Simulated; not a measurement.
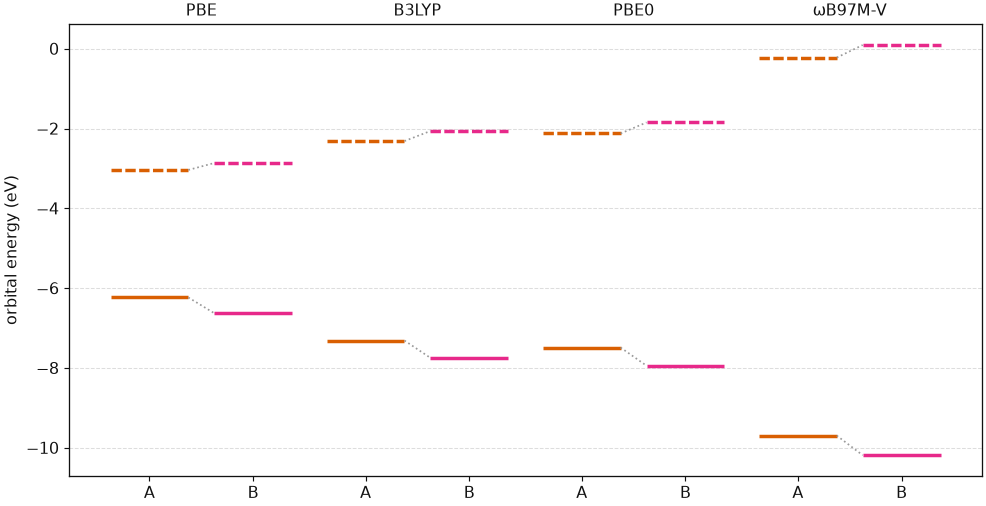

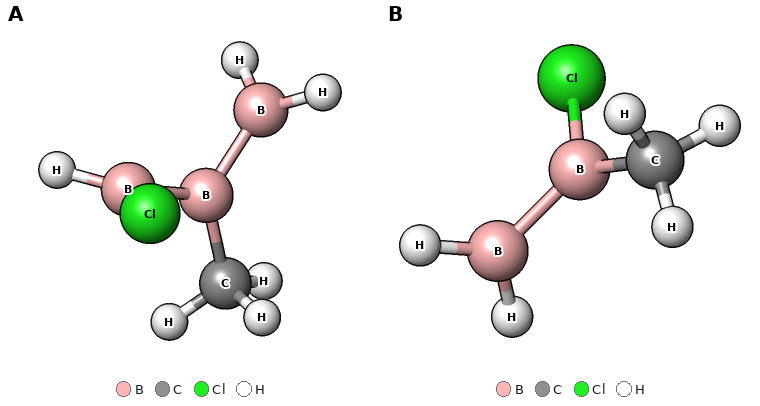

One change: A, CH₆B₃Cl (SMILES BB(C)BCl), becomes B, CH₅B₂Cl (SMILES BB(C)Cl). BHCl (bound through B) on B is replaced by Cl. HOMO (solid) and LUMO (dashed) computed in def2-TZVPP at PBE0-D4/def2-TZVP geometries, both minima by their frequencies, gas phase. Empty levels above zero depend strongly on the basis.

What does the change do to HOMO and LUMO?

PBE: the HOMO falls by 0.39 eV, the LUMO rises by 0.17 eV, and the separation goes from 3.20 to 3.76 eV. B3LYP: the HOMO falls by 0.43 eV, the LUMO rises by 0.25 eV, and the separation goes from 5.00 to 5.69 eV. PBE0: the HOMO falls by 0.46 eV, the LUMO rises by 0.28 eV, and the separation goes from 5.36 to 6.10 eV. ωB97M-V: the HOMO falls by 0.49 eV, the LUMO rises by 0.31 eV, and the separation goes from 9.47 to 10.28 eV.

Do the functionals agree on the effect?

They agree on the direction for both levels; the HOMO shift lies between −0.49 and −0.39 eV and the LUMO shift between 0.17 and 0.31 eV, while the separations themselves differ by up to 6.5 eV between functionals.

Caveats: one conformer of each flexible molecule.
